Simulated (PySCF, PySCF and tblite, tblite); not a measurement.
# C₇H₉N: conformers and averaged spectra, part 2 of 2

PySCF and tblite. Atoms count from 0. The steps go on from the part before.

## (7) The ensemble: properties at WP04/pcSseg-1 in chloroform

Job settings and geometry (Å):

```
{"job": {"study": "conf", "smiles": "Cc1ccccc1N", "search": {"seed": 6798, "n_embed": 90, "ff_keep": 14, "window": 3.0, "nmax": 8, "temps": [180, 230, 298.15, 330, 400], "t_ref": 298.15, "order": 0.002, "geom": true}, "level": {"nmr": {"xc": "WP04", "basis": "pcSseg-1", "solvent": "chloroform"}, "sp": {"xc": "B3LYP", "basis": "def2-TZVP", "solvent": "chloroform"}, "j": {"xc": "B3LYP", "basis": {"default": "pcSseg-1", "H": "pcJ-1"}, "nuclei": ["H", "F", "P", "Si", "B"], "top": 4}}, "kind": "conf"}, "charge": 0, "multiplicity": 1}
C     -2.068631    -0.501119     0.148016
C     -0.579228    -0.396676     0.013919
C      0.211417    -1.518326    -0.237895
C      1.598622    -1.434454    -0.348295
C      2.212212    -0.192162    -0.203853
C      1.447667     0.943110     0.042649
C      0.051051     0.861119     0.154362
N     -0.699488     1.984324     0.452998
H     -2.596438     0.083782    -0.627691
H     -2.411936    -0.121807     1.125797
H     -2.404493    -1.542500     0.052204
H     -0.282347    -2.488572    -0.346072
H      2.191940    -2.329981    -0.543959
H      3.298277    -0.100731    -0.285969
H      1.933809     1.916725     0.153764
H     -1.664060     1.975991     0.149541
H     -0.245369     2.873308     0.290577
```

What it wrote:

```text
conformer  sym    E(xTB)   E(DFT)   G(298.15 K)  weight  dipole/D
    1     C1      0.000    0.000    0.000   1.0000    2.340

mean shielding (ppm) by class
class atoms           180 K      230 K   298.15 K      330 K      400 K
  0 C  0            152.149    152.149    152.149    152.149    152.149
  1 C  1             45.977     45.977     45.977     45.977     45.977
  2 C  2             37.503     37.503     37.503     37.503     37.503
  3 C  3             51.108     51.108     51.108     51.108     51.108
  4 C  4             40.163     40.163     40.163     40.163     40.163
  5 C  5             55.476     55.476     55.476     55.476     55.476
  6 C  6              20.45      20.45      20.45      20.45      20.45
  7 N  7            177.732    177.732    177.732    177.732    177.732
  8 H  8,9,10        29.452     29.452     29.452     29.452     29.452
  9 H  11            24.655     24.655     24.655     24.655     24.655
 10 H  12            25.058     25.058     25.058     25.058     25.058
 11 H  13            24.662     24.662     24.662     24.662     24.662
 12 H  14            25.153     25.153     25.153     25.153     25.153
 13 H  15,16         28.055     28.055     28.055     28.055     28.055
```

Wall time 92 s (1 thread of Arm Neoverse V2, shared host). This counts the runs that the step sums up.

The search (ETKDG and KDG, MMFF94s, GFN2-xTB) embedded 90 structures, kept 1 distinct ones after the force field and 1 after xTB; 1 was carried on (window 3.0 kcal/mol at the search's own energies). Energies: B3LYP/def2-TZVP in chloroform with D3(BJ).

Conformer by conformer (298 K):

```csv
no.,group,mirror pair,ΔE xTB,ΔE DFT,ΔG,weight (%),μ (D),C1–C6–N7–H15 (°),"A, B, C (GHz)"
1,C1,yes,0.00,0.00,0.00,100.0,2.34,-28,"3.25, 2.19, 1.32"
```

Energies in kcal/mol. ΔG holds xTB vibrations and rotation, symmetry numbers and mirror pairs.

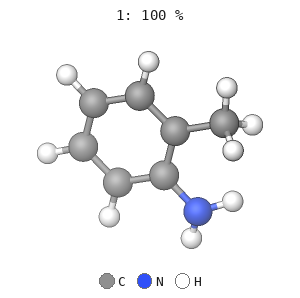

The one conformer.

Shifts against references run at the same level ($^{15}$N NH3 249.6, $^{1}$H TMS 31.55, $^{13}$C TMS 173.1 ppm of shielding), by class of atoms, at 298 K:

```csv
atoms,environment,average
C6,aromatic carbon bearing nitrogen,152.7
C2,aromatic CH,135.6
C4,aromatic CH,133.0
C1,substituted aromatic carbon,127.1
C3,aromatic CH,122.0
C5,aromatic CH,117.6
C0,methyl carbon on an aromatic ring,21.0
H11,hydrogen on an aromatic CH,6.89
H13,hydrogen on an aromatic CH,6.89
H12,hydrogen on an aromatic CH,6.49
H14,hydrogen on an aromatic CH,6.39
"H15, H16",hydrogen on an aniline-type nitrogen,3.49
"H8, H9, H10",hydrogen on a methyl carbon on an aromatic ring,2.10
N7,aniline-type nitrogen,71.9
```

Couplings (Hz, B3LYP/pcSseg-1+pcJ-1; one pair named for each class, the eight largest averages at most for each number of bonds), from conformers that hold 100 % of the weight:

```csv
pair,bonds,average
H8–H9,2,-15.7
H15–H16,2,-1.7
H13–H14,3,8.7
H12–H13,3,8.2
H11–H12,3,8.2
H11–H13,4,1.0
H8–H11,4,-1.0
H12–H14,4,0.7
```

Effective distances for nuclear Overhauser effects, ⟨r⁻⁶⟩^(−1/6) as a mean over all pairs of two classes, so longer than the nearest pair where a class holds remote atoms (Å): H13···H14 2.47; H11···H12 2.49; H12···H13 2.50; H14···H15 2.64; H8···H11 2.75; H8···H15 2.75.

## (8) Shieldings, conformer 1: PBE/pcSseg-1

Job settings and geometry (Å):

```
{"job": {"xc": "PBE", "basis": "pcSseg-1", "kind": "nmr", "pop": false}, "charge": 0, "multiplicity": 1}
C     -2.068631    -0.501119     0.148016
C     -0.579228    -0.396676     0.013919
C      0.211417    -1.518326    -0.237895
C      1.598622    -1.434454    -0.348295
C      2.212212    -0.192162    -0.203853
C      1.447667     0.943110     0.042649
C      0.051051     0.861119     0.154362
N     -0.699488     1.984324     0.452998
H     -2.596438     0.083782    -0.627691
H     -2.411936    -0.121807     1.125797
H     -2.404493    -1.542500     0.052204
H     -0.282347    -2.488572    -0.346072
H      2.191940    -2.329981    -0.543959
H      3.298277    -0.100731    -0.285969
H      1.933809     1.916725     0.153764
H     -1.664060     1.975991     0.149541
H     -0.245369     2.873308     0.290577
```

What it wrote:

```text
coarse grid: 14248 points
cycle   1  E = -326.2882234391  dE =  9.583e-01  |g| = 6.343e-01  |ddm| = 4.078e+00
cycle   2  E = -326.1650547736  dE =  1.232e-01  |g| = 9.290e-01  |ddm| = 1.727e+00
cycle   3  E = -326.3956794929  dE = -2.306e-01  |g| = 1.224e-01  |ddm| = 1.140e+00
cycle   4  E = -326.3987327788  dE = -3.053e-03  |g| = 6.508e-02  |ddm| = 1.899e-01
cycle   5  E = -326.3999555271  dE = -1.223e-03  |g| = 1.056e-02  |ddm| = 9.006e-02
cycle   6  E = -326.3999748110  dE = -1.928e-05  |g| = 6.437e-03  |ddm| = 1.477e-02
cycle   7  E = -326.3999843321  dE = -9.521e-06  |g| = 1.337e-03  |ddm| = 5.967e-03
final grid: 137800 points
cycle   8  E = -326.4626403241  dE = -4.713e-05  |g| = 1.468e-02  |ddm| = 7.108e-02
cycle   9  E = -326.4625723335  dE =  6.799e-05  |g| = 2.213e-02  |ddm| = 3.777e-02
cycle  10  E = -326.4626914245  dE = -1.191e-04  |g| = 3.705e-03  |ddm| = 2.399e-02
cycle  11  E = -326.4626952891  dE = -3.865e-06  |g| = 6.635e-04  |ddm| = 4.668e-03
cycle  12  E = -326.4626953982  dE = -1.091e-07  |g| = 2.553e-04  |ddm| = 8.705e-04
cycle  13  E = -326.4626954146  dE = -1.642e-08  |g| = 3.696e-05  |ddm| = 2.781e-04
cycle  14  E = -326.4626954148  dE = -2.108e-10  |g| = 2.313e-05  |ddm| = 5.609e-05
converged SCF energy = -326.4626954148

GIAO shielding tensors (ppm)
atom      isotropic    diamagn.    paramagn.     s11        s22        s33       span
  0 C      160.350     246.850     -86.500    148.987    151.207    180.856     31.869
  1 C       59.105     259.745    -200.640    -22.348     35.382    164.281    186.629
  2 C       47.386     250.397    -203.012    -52.737     47.281    147.612    200.349
  3 C       60.287     253.476    -193.189    -39.907     54.110    166.657    206.565
  4 C       49.979     252.649    -202.670    -55.616     39.971    165.581    221.197
  5 C       65.949     253.575    -187.627    -18.628     63.539    152.935    171.563
  6 C       33.809     253.074    -219.265    -51.696      8.806    144.317    196.014
  7 N      183.441     316.857    -133.416    153.166    173.249    223.908     70.741
  8 H       29.284      29.553      -0.268     25.123     27.713     35.017      9.894
  9 H       29.102      29.205      -0.103     24.940     27.626     34.739      9.799
 10 H       29.075      29.319      -0.244     24.334     28.467     34.423     10.089
 11 H       24.230      31.987      -7.758     20.832     23.693     28.164      7.332
 12 H       24.612      30.110      -5.498     21.588     25.547     26.700      5.112
 13 H       24.220      29.621      -5.401     21.172     24.857     26.630      5.458
 14 H       24.808      31.521      -6.712     21.190     24.716     28.519      7.329
 15 H       28.250      33.138      -4.888     20.739     28.992     35.019     14.280
 16 H       28.186      31.639      -3.453     21.501     26.971     36.087     14.585
```

Run time: 31 s. Hardware: 1 thread of Arm Neoverse V2, shared host; peak memory 0.89 GiB.

In short: HOMO -4.79 eV, LUMO -0.77 eV; dipole 2.01 D.

## (9) Single-point energy, conformer 1: BHandHLYP/6-311G**

The job, as its differences from that of step 8:

```diff
@@ -1,2 +1,2 @@
-{"job": {"xc": "PBE", "basis": "pcSseg-1", "kind": "nmr", "pop": false}, "charge": 0, "multiplicity": 1}
+{"job": {"xc": "BHandHLYP", "basis": "6-311G**", "kind": "sp"}, "charge": 0, "multiplicity": 1}
 C     -2.068631    -0.501119     0.148016
```

What it wrote:

```text
coarse grid: 14248 points
cycle   1  E = -326.7483837701  dE =  1.561e+00  |g| = 3.905e-01  |ddm| = 3.628e+00
cycle   2  E = -326.7772778020  dE = -2.889e-02  |g| = 2.684e-01  |ddm| = 6.582e-01
cycle   3  E = -326.7939638991  dE = -1.669e-02  |g| = 6.491e-02  |ddm| = 2.683e-01
cycle   4  E = -326.7946935954  dE = -7.297e-04  |g| = 4.017e-02  |ddm| = 8.347e-02
cycle   5  E = -326.7951195096  dE = -4.259e-04  |g| = 3.330e-03  |ddm| = 3.662e-02
cycle   6  E = -326.7951225601  dE = -3.051e-06  |g| = 1.443e-03  |ddm| = 4.906e-03
final grid: 137800 points
cycle   7  E = -326.7940923699  dE = -1.928e-05  |g| = 3.767e-03  |ddm| = 2.910e-02
cycle   8  E = -326.7940930600  dE = -6.902e-07  |g| = 3.470e-03  |ddm| = 5.794e-03
cycle   9  E = -326.7940956285  dE = -2.568e-06  |g| = 4.371e-04  |ddm| = 2.605e-03
cycle  10  E = -326.7940956714  dE = -4.291e-08  |g| = 1.967e-04  |ddm| = 5.270e-04
cycle  11  E = -326.7940956819  dE = -1.045e-08  |g| = 4.324e-05  |ddm| = 1.955e-04
cycle  12  E = -326.7940956823  dE = -4.392e-10  |g| = 1.387e-05  |ddm| = 4.871e-05
converged SCF energy = -326.7940956823
```

Wall time 11 s (1 thread of Arm Neoverse V2, shared host); peak memory 0.88 GiB.

This run: HOMO -6.54 eV, LUMO 1.28 eV; dipole 1.75 D.

## (10) Boltzmann average: properties at PBE/pcSseg-1

Job settings and geometry (Å):

```
{"job": {"study": "conf", "smiles": "Cc1ccccc1N", "search": {"seed": 6798, "n_embed": 90, "ff_keep": 14, "window": 3.0, "nmax": 8, "temps": [180, 230, 298.15, 330, 400], "t_ref": 298.15, "order": 0.002, "geom": true}, "level": {"nmr": {"xc": "PBE", "basis": "pcSseg-1"}, "sp": {"xc": "BHandHLYP", "basis": "6-311G**"}, "change": "PBE/pcSseg-1; energies BHandHLYP/6-311G**", "top": 4}, "kind": "conf"}, "charge": 0, "multiplicity": 1}
C     -2.068631    -0.501119     0.148016
C     -0.579228    -0.396676     0.013919
C      0.211417    -1.518326    -0.237895
C      1.598622    -1.434454    -0.348295
C      2.212212    -0.192162    -0.203853
C      1.447667     0.943110     0.042649
C      0.051051     0.861119     0.154362
N     -0.699488     1.984324     0.452998
H     -2.596438     0.083782    -0.627691
H     -2.411936    -0.121807     1.125797
H     -2.404493    -1.542500     0.052204
H     -0.282347    -2.488572    -0.346072
H      2.191940    -2.329981    -0.543959
H      3.298277    -0.100731    -0.285969
H      1.933809     1.916725     0.153764
H     -1.664060     1.975991     0.149541
H     -0.245369     2.873308     0.290577
```

What it wrote:

```text
conformer  sym    E(xTB)   E(DFT)   G(298.15 K)  weight  dipole/D
    1     C1      0.000    0.000    0.000   1.0000    1.750

mean shielding (ppm) by class
class atoms           180 K      230 K   298.15 K      330 K      400 K
  0 C  0             160.35     160.35     160.35     160.35     160.35
  1 C  1             59.105     59.105     59.105     59.105     59.105
  2 C  2             47.386     47.386     47.386     47.386     47.386
  3 C  3             60.287     60.287     60.287     60.287     60.287
  4 C  4             49.979     49.979     49.979     49.979     49.979
  5 C  5             65.949     65.949     65.949     65.949     65.949
  6 C  6             33.809     33.809     33.809     33.809     33.809
  7 N  7            183.441    183.441    183.441    183.441    183.441
  8 H  8,9,10        29.154     29.154     29.154     29.154     29.154
  9 H  11             24.23      24.23      24.23      24.23      24.23
 10 H  12            24.612     24.612     24.612     24.612     24.612
 11 H  13             24.22      24.22      24.22      24.22      24.22
 12 H  14            24.808     24.808     24.808     24.808     24.808
 13 H  15,16         28.218     28.218     28.218     28.218     28.218
```

It took 42 s on 1 thread of Arm Neoverse V2, shared host. This counts the runs that the step sums up.

Against the first level, at 298 K (shifts, ppm; largest changes first):

```csv
atoms,WP04/pcSseg-1 in chloroform,PBE/pcSseg-1,change
N7,71.9,81.6,+9.7
C6,152.7,146.2,-6.4
C1,127.1,120.9,-6.2
C5,117.6,114.1,-3.6
C2,135.6,132.6,-3.0
C4,133.0,130.1,-2.9
C3,122.0,119.7,-2.3
C0,21.0,19.7,-1.3
"H15, H16",3.49,2.98,-0.51
H12,6.49,6.59,+0.10
```

Weights: from B3LYP/def2-TZVP in chloroform energies 1: 100 %; from BHandHLYP/6-311G** energies 1: 100 % (with a dispersion term where the level has one and the same thermal terms, so they don't follow from the SCF energies alone). Times: 92 s and 42 s.

## (11) Outcome

What follows sums up all 2 parts.

| quantity | value |
| --- | --- |
| conformers | 1; the first in weight is no. 1 (C1), 100 % at 298 K |
| root-mean-square dipole | 2.34 D |
| averaged $^{13}$C shifts (WP04/pcSseg-1 in chloroform) | 152.7, 135.6, 133.0, 127.1, 122.0, 117.6, 21.0 ppm |
| averaged $^{1}$H shifts (WP04/pcSseg-1 in chloroform) | 6.89, 6.89, 6.49, 6.39, 3.49, 2.10 ppm |

**Reading.** The search found one conformer in the window, so the averages are its own values. Protons on O, N, S or Se exchange and bind to solvent, so their values hold for the lone molecule only. Between WP04/pcSseg-1 in chloroform and PBE/pcSseg-1, N7 changes most, by 9.7 ppm.
